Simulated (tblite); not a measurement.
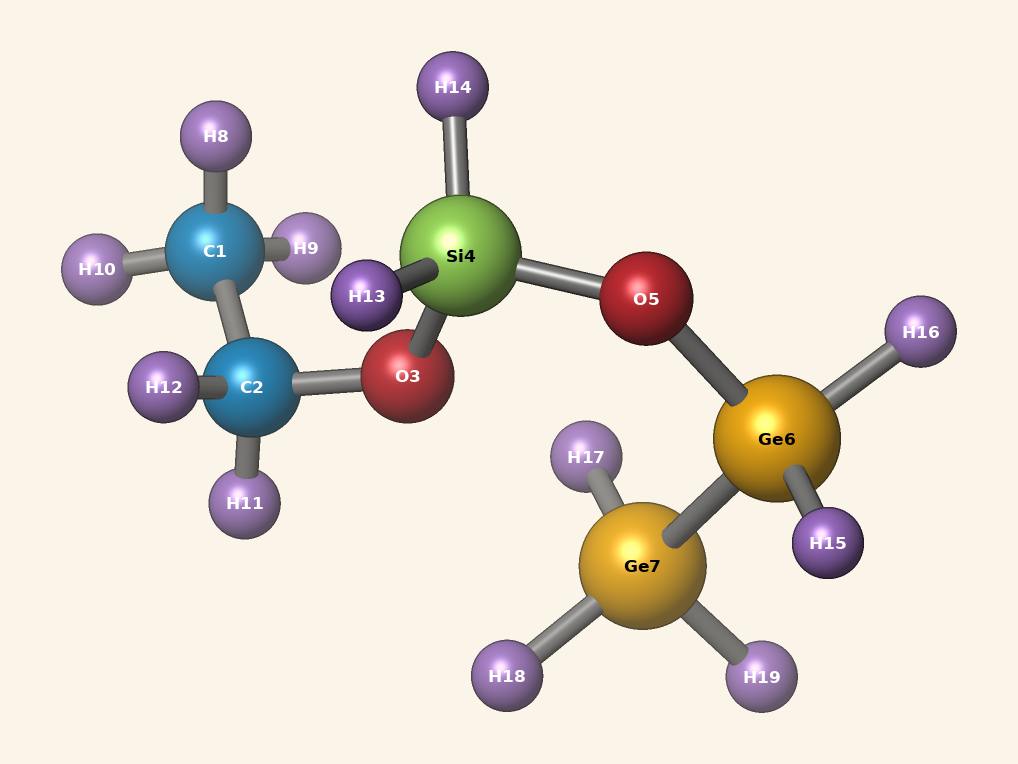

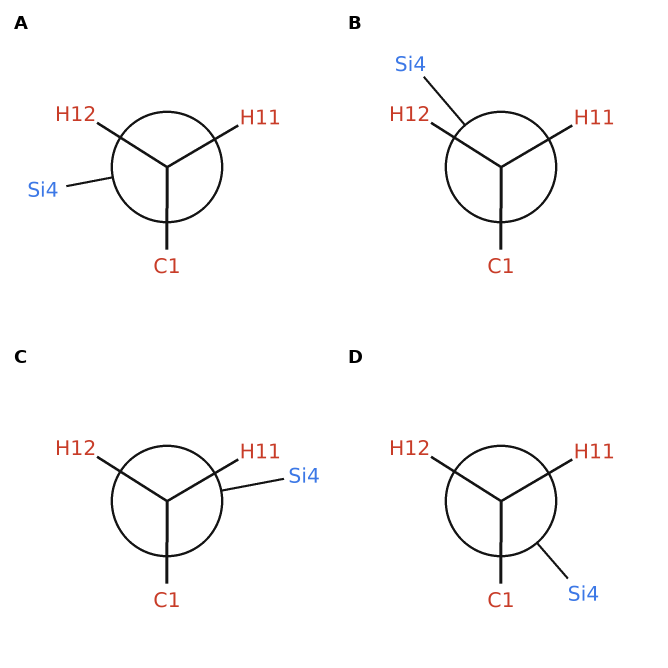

Distant atoms are faded towards the background colour. Bonds that would overlap in a projection are set slightly apart. Computed geometry: GFN2-xTB optimisation. A GFN2-xTB frequency run at this geometry shows a minimum.

Which Newman projection shows the view along C2–O3, with C2 in front?

Answer. A. The torsion angle C1–C2–O3–Si4 is 79°, synclinal (gauche).

Timing: the GFN2-xTB harmonic vibrations run behind this (19 atoms in its input) needed 1.5 s on one thread of Arm Neoverse N1, with a peak memory of 0.18 GiB. The host was shared with other jobs, which can slow a run.
